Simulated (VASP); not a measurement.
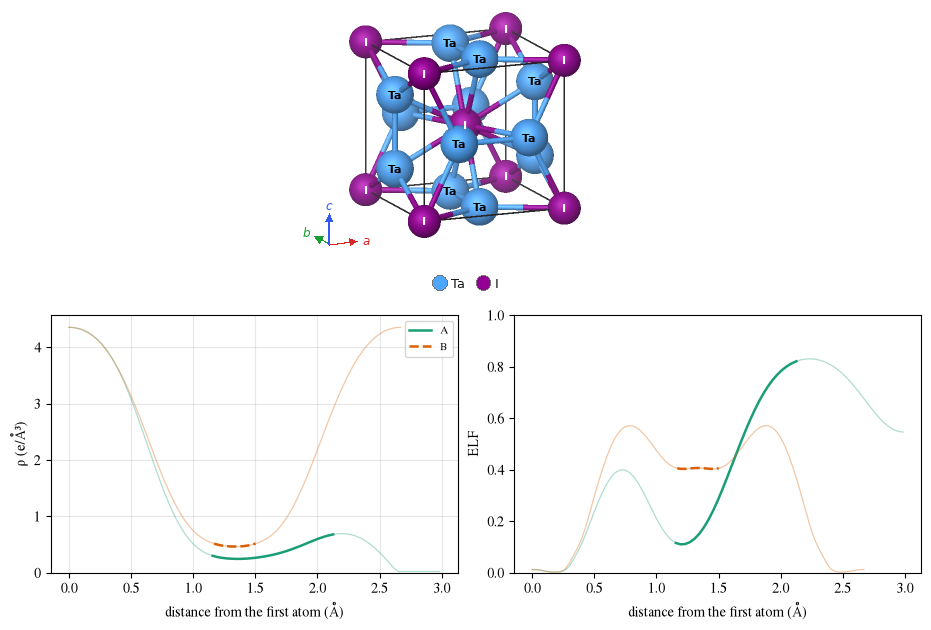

*Ta3I. Valence electron density and ELF along straight lines between neighbouring atoms. Thin, pale parts lie inside the atomic spheres. The structure is drawn too.*

Space group Pm-3n; a cell that goes back to a database of computed crystals (as listed there, or changed since), not necessarily the ambient phase; a generated structure, not necessarily the stable one.

The calculation used Kohn-Sham DFT of a periodic cell, PBE, VASP PAW PBE potentials, recommended in VASP.

The density is the valence pseudo-density of a PAW calculation; it isn't the true density close to the nuclei.

> Which curve belongs to which contact (Ta–I and Ta–Ta)? The first atom named is at distance zero.

Curve A: Ta–I (2.98 Å): ρ is about 0.26 e/Å³ halfway; the ELF is about 0.30 at the midpoint: no localised pair shows between them. Curve B: Ta–Ta (2.67 Å): ρ at the midpoint is about 0.46 e/Å³; the ELF is about 0.40 at the midpoint.

Timing: the PBE single point behind this (8 atoms in its input) took 4 min of wall time on one MPI rank of Intel Xeon 6975P-C (Granite Rapids). Command: `mpirun -np 1 vasp_std > vasp.out`. The host was shared with other jobs, which can slow a run.
